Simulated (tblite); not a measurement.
Geometry relaxation, with input and output: C3H4ClOSi

C3H4ClOSi, multiplicity 2, computed with GFN2-xTB geometry optimisation, gas phase (tblite 0.8.0).

It belongs to a series of runs on one base structure; here: H removed from Si.

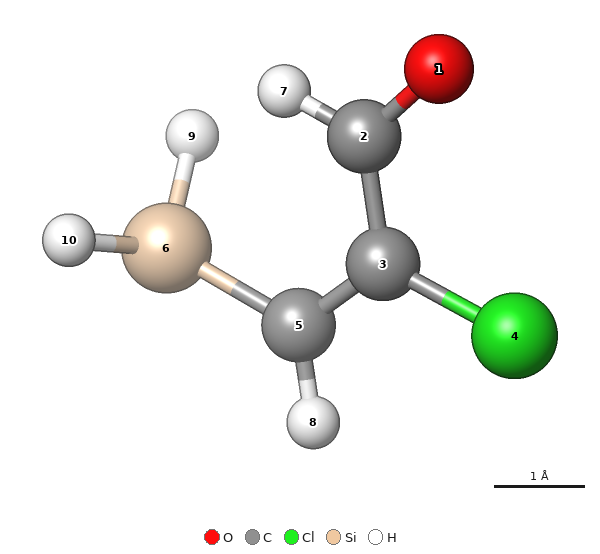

*The structure as given in the input (ball-and-stick view, seen at a tilt; atoms are numbered from 1 in the order of the input).*

## The input
```
{"job": {"kind": "relax", "xc": "GFN2-xTB", "basis": "xTB"}, "charge": 0, "multiplicity": 2}
O     -1.934800    -1.600300     0.563500
C     -0.891500    -0.933900     0.274700
C     -0.933700     0.479700    -0.035200
Cl    -2.459900     1.390600    -0.073600
C      0.214700     1.069900    -0.306900
Si     1.748500     0.100000    -0.276600
H      0.033500    -1.505800     0.302500
H      0.183400     2.148700    -0.554200
H      1.641000    -1.194200    -0.935700
H      2.407700     0.049900     1.019000
```

The first line tells a small driver script what to run in tblite; the rest is the geometry in Å.

Hardware: 1 CPU thread, shared host.

Launch command:
```bash
OMP_NUM_THREADS=1 python <driver script> task.json out
```

## The program's output
```
step      E/eV     max force
  0    -508.31781    4.962
  1    -508.46731    4.866
  2    -508.60407    1.194
  3    -508.65236    0.829
  4    -508.74211    0.700
  5    -508.76576    0.426
  6    -508.79148    0.442
  7    -508.83301    0.805
  8    -508.89164    1.176
  9    -508.94976    0.972
 10    -508.98434    0.406
 11    -508.99686    0.332
 12    -509.00856    0.457
 13    -509.02170    0.505
 14    -509.03233    0.342
 15    -509.04023    0.320
 16    -509.04569    0.241
 17    -509.05111    0.244
 18    -509.05705    0.230
 19    -509.06268    0.242
 20    -509.06939    0.320
 21    -509.07929    0.365
 22    -509.08991    0.352
 23    -509.09771    0.236
 24    -509.10299    0.184
 25    -509.10765    0.231
 26    -509.11505    0.360
 27    -509.12976    0.398
 28    -509.14288    0.300
 29    -509.14715    0.164
 30    -509.14967    0.162
 31    -509.15180    0.163
 32    -509.15611    0.175
 33    -509.16040    0.209
 34    -509.16496    0.184
 35    -509.16848    0.187
 36    -509.17264    0.203
 37    -509.17817    0.220
 38    -509.18511    0.264
 39    -509.19232    0.326
 40    -509.19886    0.329
 41    -509.20526    0.313
 42    -509.21147    0.318
 43    -509.21013    0.392
 44    -509.22140    0.223
 45    -509.22562    0.221
 46    -509.23456    0.205
 47    -509.23751    0.173
 48    -509.24211    0.166
 49    -509.24526    0.135
 50    -509.24722    0.144
 51    -509.24896    0.128
 52    -509.25033    0.113
 53    -509.25203    0.102
 54    -509.25388    0.091
 55    -509.25553    0.107
 56    -509.25641    0.078
 57    -509.25731    0.084
 58    -509.25842    0.074
 59    -509.26009    0.082
 60    -509.26077    0.073
 61    -509.26103    0.041
 62    -509.26122    0.053
 63    -509.26151    0.065
 64    -509.26178    0.052
 65    -509.26190    0.029
 66    -509.26200    0.033
 67    -509.26214    0.037
 68    -509.26238    0.061
 69    -509.26269    0.066
 70    -509.26294    0.035
 71    -509.26304    0.017
 72    -509.26308    0.016
 73    -509.26313    0.023
 74    -509.26322    0.024
 75    -509.26334    0.026
 76    -509.26342    0.016
 77    -509.26344    0.010
 78    -509.26345    0.007
```

## Trajectory as extended XYZ (Å, eV, eV/Å), 11 of the 79 frames kept, from step=0 to step=78
```
10
Properties=species:S:1:pos:R:3:forces:R:3 step=0 energy=-508.31781
O    -1.9348   -1.6003    0.5635    2.3730   1.4750  -0.7500
C    -0.8915   -0.9339    0.2747   -4.5520  -1.5810   1.1840
C    -0.9337    0.4797   -0.0352   -1.4700  -1.2290   0.0540
Cl   -2.4599    1.3906   -0.0736    0.8260  -0.8340   0.0570
C     0.2147    1.0699   -0.3069    1.2530   2.6820  -0.4360
Si    1.7485    0.1000   -0.2766    0.4090  -0.4730  -0.0200
H     0.0335   -1.5058    0.3025    0.2520   0.4800   0.0040
H     0.1834    2.1487   -0.5542    0.1740  -0.6380   0.2730
H     1.6410   -1.1942   -0.9357    0.4520  -0.0820  -0.2370
H     2.4077    0.0499    1.0190    0.2830   0.2000  -0.1290
10
Properties=species:S:1:pos:R:3:forces:R:3 step=8 energy=-508.89164
O    -2.0549   -1.5940    0.5563   -0.1380  -0.1930  -0.0510
C    -1.0722   -0.9326    0.3008   -0.0840   0.0510   0.1310
C    -0.9665    0.4150   -0.0843    0.1280   1.1540  -0.1870
Cl   -2.4534    1.2781   -0.0996   -0.1150   0.2340  -0.1760
C     0.2536    1.0965   -0.2432   -0.8600  -0.6990   0.0720
Si    1.6981    0.0122   -0.2409    0.1060  -0.1790   0.0390
H    -0.0478   -1.3316    0.3785    0.4970  -0.5710   0.2020
H     0.2159    2.1461   -0.4768    0.0540   0.0390   0.1140
H     1.8659   -1.2116   -1.0355    0.1850   0.1530   0.0570
H     2.5702    0.1266    0.9223    0.2260   0.0110  -0.2030
10
Properties=species:S:1:pos:R:3:forces:R:3 step=16 energy=-509.04569
O    -2.1238   -1.6276    0.5124   -0.1180  -0.0200   0.0440
C    -1.1516   -0.9244    0.3483    0.0180  -0.0060  -0.2400
C    -1.0462    0.4308   -0.0702    0.0890   0.1600   0.0400
Cl   -2.5035    1.3459   -0.2031    0.1220  -0.0250  -0.0380
C     0.2035    1.0224   -0.2217   -0.0650  -0.1430   0.1280
Si    1.6782   -0.0312   -0.2105    0.1160   0.0050  -0.0080
H    -0.1066   -1.3367    0.4854    0.0280  -0.0510   0.1020
H     0.2792    2.0904   -0.3610   -0.1190  -0.0050   0.0080
H     2.0375   -1.1630   -1.0608   -0.1290  -0.0330   0.0060
H     2.7422    0.1979    0.7586    0.0590   0.1180  -0.0400
10
Properties=species:S:1:pos:R:3:forces:R:3 step=23 energy=-509.09771
O    -2.2084   -1.6431    0.4505    0.0800   0.2100  -0.0730
C    -1.2080   -0.9641    0.3385    0.1110  -0.0730   0.0180
C    -1.0380    0.4013   -0.0516    0.0070  -0.1820   0.0480
Cl   -2.4213    1.4020   -0.3063   -0.0450  -0.1430   0.0430
C     0.2208    0.9685   -0.1225    0.0190   0.1400  -0.1190
Si    1.7514    0.0029   -0.2113   -0.0980  -0.0110   0.0520
H    -0.1846   -1.3919    0.5749   -0.2030  -0.0130  -0.0490
H     0.2343    2.0395   -0.2707    0.1340   0.0490   0.0890
H     1.9683   -1.1751   -1.0415   -0.0030  -0.0280   0.1060
H     2.8945    0.3646    0.6175   -0.0020   0.0520  -0.1150
10
Properties=species:S:1:pos:R:3:forces:R:3 step=31 energy=-509.15180
O    -2.3093   -1.5736    0.3507    0.0530   0.0100  -0.0160
C    -1.2420   -0.9930    0.3232    0.0700   0.0130  -0.0100
C    -0.9999    0.3710   -0.0433   -0.0240  -0.0540   0.0000
Cl   -2.3939    1.3352   -0.3617   -0.0560   0.0290   0.0510
C     0.2505    0.9596   -0.0848   -0.0490  -0.0120   0.1050
Si    1.7905    0.0258   -0.1805    0.0250   0.0460  -0.0460
H    -0.2974   -1.5085    0.6457   -0.0840   0.0870  -0.1100
H     0.2758    2.0412   -0.1244    0.0130  -0.0120  -0.0310
H     1.9127   -1.2090   -0.9310    0.0580  -0.1110   0.1030
H     3.0218    0.5558    0.3835   -0.0060   0.0040  -0.0470
10
Properties=species:S:1:pos:R:3:forces:R:3 step=39 energy=-509.19232
O    -2.3309   -1.5569    0.2669   -0.0100  -0.1370   0.0240
C    -1.2507   -1.0006    0.2707   -0.0310   0.0040  -0.0030
C    -1.0094    0.3823   -0.0035    0.0760  -0.0860  -0.0570
Cl   -2.4013    1.3478   -0.2909   -0.1300   0.1430   0.0710
C     0.2444    0.9561   -0.0359    0.1880   0.0320  -0.0490
Si    1.7921    0.0537   -0.2289    0.1930  -0.1710   0.2000
H    -0.3135   -1.5505    0.5347   -0.1000   0.0530  -0.0600
H     0.2998    2.0352   -0.0770   -0.0970   0.0820  -0.0320
H     1.9294   -1.3358   -0.6379    0.0190   0.0560   0.0080
H     3.0489    0.6733    0.1791   -0.1070   0.0240  -0.1010
10
Properties=species:S:1:pos:R:3:forces:R:3 step=47 energy=-509.23751
O    -2.3431   -1.5786    0.1966   -0.1640   0.0540  -0.0080
C    -1.2759   -0.9994    0.1965   -0.0590  -0.1060   0.0060
C    -1.0213    0.3939    0.0070    0.0170  -0.1280  -0.0240
Cl   -2.3946    1.4251   -0.1403   -0.0440   0.0430   0.0350
C     0.2484    0.9320   -0.0568    0.0780  -0.0330   0.1130
Si    1.8000    0.0093   -0.1348    0.0910   0.1050  -0.0230
H    -0.3378   -1.5680    0.3829    0.1210   0.0200  -0.0350
H     0.2968    2.0142   -0.0624    0.0760   0.0050  -0.1030
H     2.0056   -1.4190   -0.3279   -0.0020   0.1160   0.0380
H     3.0308    0.7951   -0.0834   -0.1150  -0.0770   0.0010
10
Properties=species:S:1:pos:R:3:forces:R:3 step=55 energy=-509.25553
O    -2.3764   -1.5643    0.1539   -0.0830   0.0170   0.0250
C    -1.2956   -1.0113    0.1427   -0.0090  -0.0280  -0.0030
C    -1.0209    0.3876    0.0366    0.0070  -0.0270  -0.0110
Cl   -2.3843    1.4455   -0.0074    0.0000   0.0190   0.0090
C     0.2532    0.9116   -0.0469   -0.0010  -0.0010  -0.0110
Si    1.8136    0.0126   -0.1136    0.0270   0.1010   0.0220
H    -0.3541   -1.6019    0.2213    0.0200  -0.0210  -0.0200
H     0.3297    1.9903   -0.1099   -0.0590   0.0370  -0.0100
H     2.0475   -1.4136   -0.0576    0.0590  -0.0570  -0.0070
H     2.9961    0.8483   -0.2417    0.0370  -0.0410   0.0070
10
Properties=species:S:1:pos:R:3:forces:R:3 step=62 energy=-509.26122
O    -2.4109   -1.5403    0.1583   -0.0290  -0.0290   0.0330
C    -1.3138   -1.0197    0.1347    0.0230   0.0130  -0.0170
C    -1.0164    0.3761    0.0438    0.0020   0.0020  -0.0280
Cl   -2.3748    1.4448    0.0191    0.0160   0.0070   0.0080
C     0.2558    0.9045   -0.0532   -0.0040  -0.0010   0.0130
Si    1.8335    0.0321   -0.0955   -0.0310  -0.0240  -0.0170
H    -0.3841   -1.6329    0.1794   -0.0070  -0.0130  -0.0100
H     0.3076    1.9852   -0.1230    0.0060   0.0140  -0.0050
H     2.0903   -1.3936   -0.0122    0.0000   0.0120   0.0060
H     3.0216    0.8483   -0.2741    0.0240   0.0200   0.0170
10
Properties=species:S:1:pos:R:3:forces:R:3 step=70 energy=-509.26294
O    -2.4134   -1.5409    0.1990    0.0300   0.0160  -0.0020
C    -1.3167   -1.0219    0.1244   -0.0200  -0.0160   0.0240
C    -1.0180    0.3733    0.0286    0.0100   0.0130   0.0070
Cl   -2.3699    1.4495    0.0459   -0.0100   0.0020  -0.0120
C     0.2538    0.9027   -0.0730    0.0170  -0.0020   0.0120
Si    1.8336    0.0331   -0.1014   -0.0200   0.0100   0.0060
H    -0.3880   -1.6381    0.1306   -0.0050  -0.0080  -0.0190
H     0.3058    1.9845   -0.1388   -0.0010  -0.0140  -0.0090
H     2.0958   -1.3887    0.0104   -0.0030  -0.0120  -0.0070
H     3.0260    0.8513   -0.2481    0.0020   0.0110   0.0020
10
Properties=species:S:1:pos:R:3:forces:R:3 step=78 energy=-509.26345
O    -2.4101   -1.5394    0.2211    0.0030   0.0030   0.0010
C    -1.3145   -1.0212    0.1311   -0.0020  -0.0020   0.0020
C    -1.0173    0.3741    0.0284    0.0010   0.0000  -0.0020
Cl   -2.3723    1.4471    0.0342    0.0020   0.0010  -0.0020
C     0.2542    0.9037   -0.0741    0.0020  -0.0010   0.0000
Si    1.8331    0.0334   -0.0994    0.0010   0.0000  -0.0020
H    -0.3868   -1.6389    0.1203   -0.0020  -0.0010   0.0000
H     0.3057    1.9846   -0.1479    0.0000  -0.0020   0.0030
H     2.0888   -1.3919   -0.0169    0.0030   0.0000   0.0000
H     3.0282    0.8532   -0.2191   -0.0070   0.0010   0.0010
```

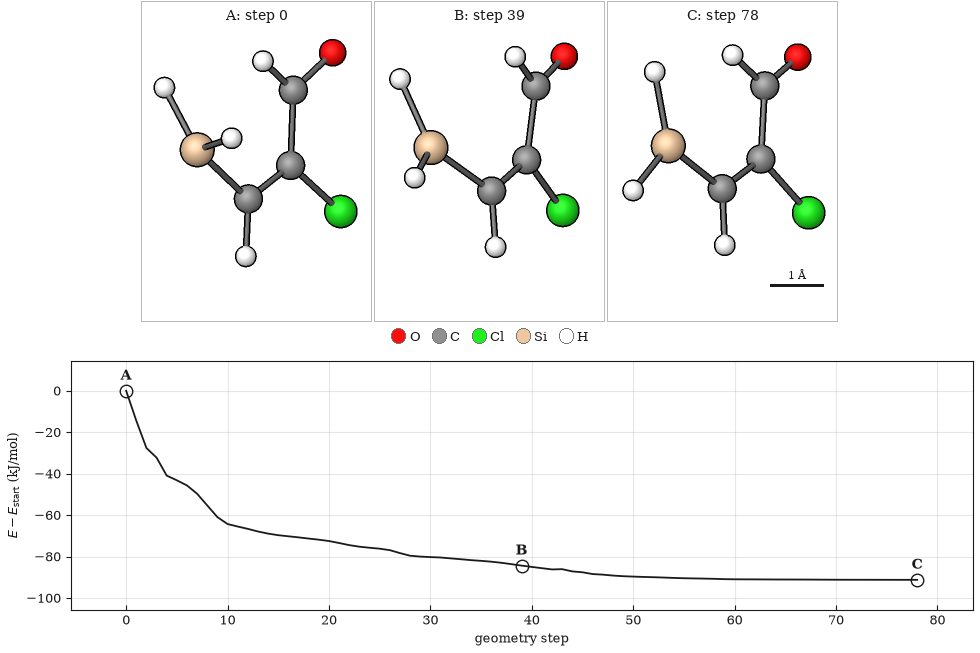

*Frames of the relaxation (ball-and-stick view, seen at a tilt) above the curves, on which the letters mark them (steps are counted from 0).*

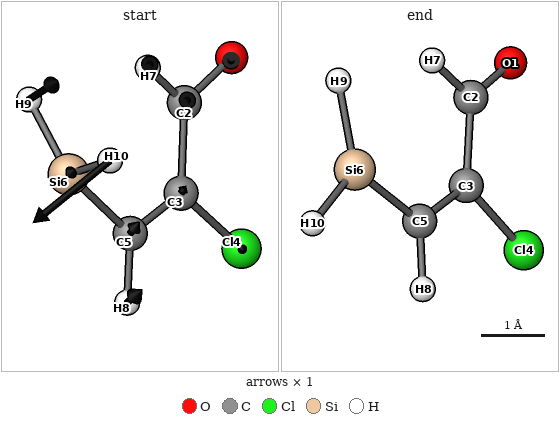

*Before (left) and after (right) the relaxation, at one scale (ball-and-stick view, seen at a tilt). The black arrows give the displacements, at true length.*

Over 78 geometry steps the energy falls by 91.2 kJ/mol. Largest force component: 4.6 eV/Å at the start, 0.007 eV/Å at the end. H10 moves most after the best rigid fit: 1.60 Å. By element the largest moves are H 1.60 Å, O 0.59 Å, C 0.45 Å, Si 0.21 Å, Cl 0.12 Å. Distances before and after: C3–C5 1.319 → 1.381 Å, O1–C2 1.271 → 1.215 Å, C3–Cl4 1.778 → 1.728 Å, C2–H7 1.088 → 1.115 Å. Among the angles that change: C5–Si6–H9 113.9° → 128.9°, C3–C2–H7 122.9° → 111.5°, C3–C5–Si6 119.5° → 128.5°. (Atoms are counted from 1 in the order of the input.)

## Results in brief

| quantity | value |
| --- | --- |
| outcome | converged |
| total energy | −509.2634 eV |
| peak memory | 0.18 GiB |

Timing: the GFN2-xTB geometry optimisation behind this (10 atoms in its input) took 0.37 s of wall time on one thread of Arm Neoverse V2. The machine was shared with other jobs.
